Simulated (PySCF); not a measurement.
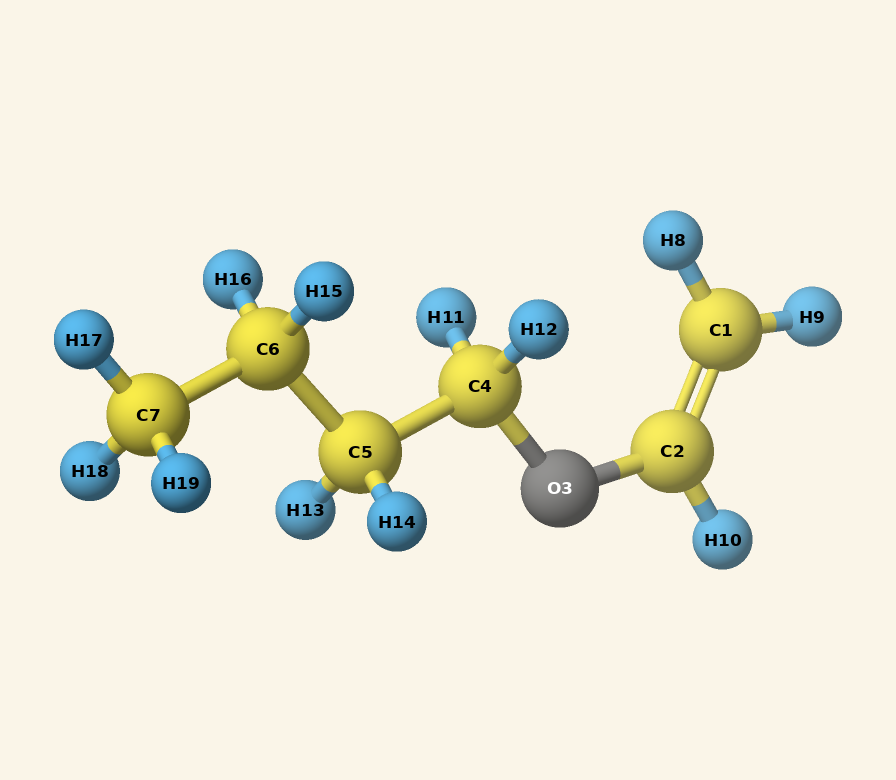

The computed structure is the end point of a GFN2-xTB optimisation. No frequency run is at hand to confirm it as a minimum. Electric field gradients from the ground-state density, PBE0/pcSseg-1 (PySCF 2.14.0), non-relativistic apart from any core potentials.

Give the largest field-gradient component, the quadrupole coupling constant and the asymmetry for 17O at O3 (Q = −25.6 mb).

| atom | V_zz (a.u.) | e²qQ/h (MHz) | η |
| --- | --- | --- | --- |
| O3 | 1.825 | −10.98 | 0.65 |

Timing: the PBE0/pcSseg-1 NMR shielding run behind this (19 atoms in its input) took 23 s of wall time on one thread (processor not recorded).
